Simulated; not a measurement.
# Al, 256 atoms: a single-point run on a GPU

The task is a converged self-consistent solution for Al in a cell of 256 atoms. How long does it take, and what comes out?

Program: an electronic-structure code early development. Level of theory: run time, single point, PBE, PAW. These are calculated values, not measurements.

## Step 1: Starting point

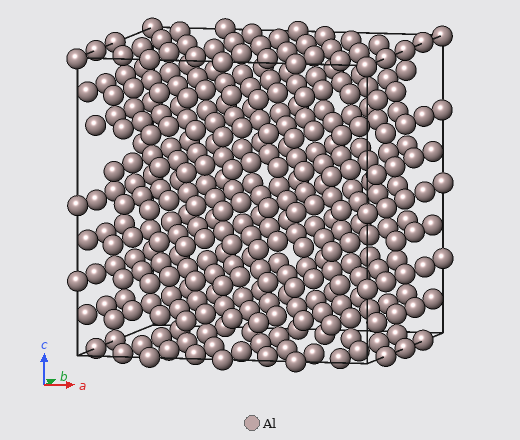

The cell, seen slightly off an axis (aluminium light grey).

It holds 256 Al; a = 16.200 Å, b = 16.200 Å, c = 16.200 Å, α = 90.00°, β = 90.00°, γ = 90.00°; 16.61 Å³ an atom.

The atoms stand a little off the sites of a more symmetric structure (Fm-3m at a tolerance of 0.3 Å), so results at this geometry aren't those of that ideal crystal.

## Step 2: The run

input.yaml

```yaml
crystal:
  lattice:
    - [16.200000, 0.000000, 0.000000]
    - [0.000000, 16.200000, 0.000000]
    - [0.000000, 0.000000, 16.200000]
  atoms:
    - {symbol: Al, position: [0.997944, 0.998898, 0.996469]}
    - {symbol: Al, position: [0.000284, 0.122992, 0.125391]}
    - {symbol: Al, position: [0.125685, 0.001673, 0.125098]}
    - {symbol: Al, position: [0.123410, 0.126017, 0.997697]}
    - {symbol: Al, position: [0.000022, 0.000938, 0.249695]}
    - {symbol: Al, position: [0.002566, 0.125542, 0.375213]}
    - {symbol: Al, position: [0.122594, 0.999998, 0.374429]}
    - {symbol: Al, position: [0.125752, 0.122177, 0.248223]}
    # [... 244 atom lines left out ...]
    - {symbol: Al, position: [0.749911, 0.751501, 0.750040]}
    - {symbol: Al, position: [0.750163, 0.877795, 0.872864]}
    - {symbol: Al, position: [0.875126, 0.749214, 0.874062]}
    - {symbol: Al, position: [0.877738, 0.873557, 0.751389]}
kpoints:
  mp_grid: {grid: [1, 1, 1], shift: [0, 0, 0]}
hamiltonian:
  xc: pbe
  dispersion: none
  pseudopotentials: {kind: paw}
magnetization:
  spin_polarized: false
scf:
  occupations:
    method: fermi_dirac
    width: 0.1 eV
execution:
  configuration: device+cpu-analysis
output:
  forces: true
```

Run with:

```bash
$ dft run input --backend cuda --devices 2 --threads 11 --events-out ev
```

Output is read from the event file ev (JSON lines; wall_s counts from the launch). This is an excerpt: events on set-up of hardware, phases and memory, routine notices, empty fields, the tables of k points, levels and occupations and some bookkeeping fields are left out, and numbers are rounded. The stream was stored slimmed: long arrays are kept only as their count, sum of squares and largest size, and of events that repeat many times not all were kept.

ev, cut to the lines that bear on the results:

```text
{"event":"step_started","wall_s":0.025,"data":{"kind":"scf"}}
{"event":"scf_started","wall_s":0.283,"data":{"index":0,"role":"production"}}
{"event":"scf_iter","wall_s":1.659,"data":{"iter":1,"output_side_evaluated":false,"harris_foulkes_ev":-137606.846309,"e_count_term_ev":0.0,"delta":0.02284,"dr2_ev":25.690805,"dr2_onsite_ev":4.740211,"dr2_onsite_gated":true,"dr2_pauli_tau_gated":false,"ethr_ev":0.1,"mixer_reset":false}}
[...]
{"event":"finished","wall_s":6.914,"data":{"n_iterations":9,"converged":true,"free_energy_ev":-137599.415143,"memory":{"peak_rss_gib":2.455994},"forces_ev_ang":{"n":256,"first":[[0.186368,0.193079,0.205775],[-0.05438,0.07915,-0.09992],[-0.05553,-0.04758,-0.144791]]}}}
{"event":"device_alloc_peak","wall_s":6.934,"data":{"alloc_peak_gib":[8.105488]}}
{"event":"step_finished","wall_s":6.935,"data":{"kind":"scf"}}
```

It took 7.9 s on 1 × NVIDIA GB300 with 11 threads of Arm Neoverse V2 (Grace), host not shared; peak host memory 2.5 GiB. Peak allocation on the GPU: 8.1 GiB.

## Step 3: Read from the stream

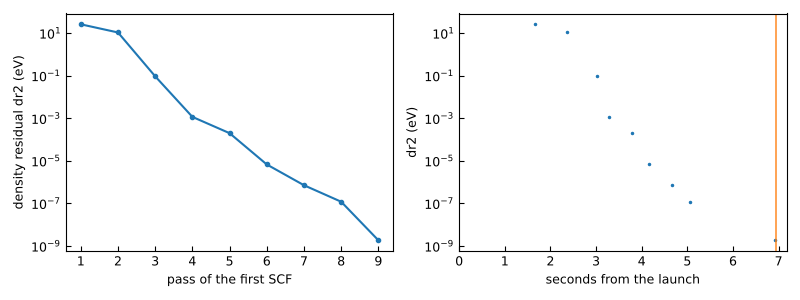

Density residual in the first SCF (left) and of all passes against time (right; orange lines mark finished steps).

Where the time went, from the events:

```tsv
stage	seconds	share (%)
start-up	0.28	4
first SCF	6.6	96
all after it	0.024	0
```

## Step 4: Outcome

| quantity | value |
| --- | --- |
| time per pass of the first SCF | 0.74 s |
| free energy | -137599.4151 eV (-537.4977 eV/atom) |
| electrons solved for | 768 |
| SCF passes in all | 9 |
| largest force | 0.506 eV/Å |
| wall time | 7.9 s (1 × NVIDIA GB300 with 11 threads of Arm Neoverse V2 (Grace), host not shared) |

What this shows: Of the time up to the last event, 96 % went to the first SCF. The geometry is not relaxed: force components reach 0.44 eV/Å.
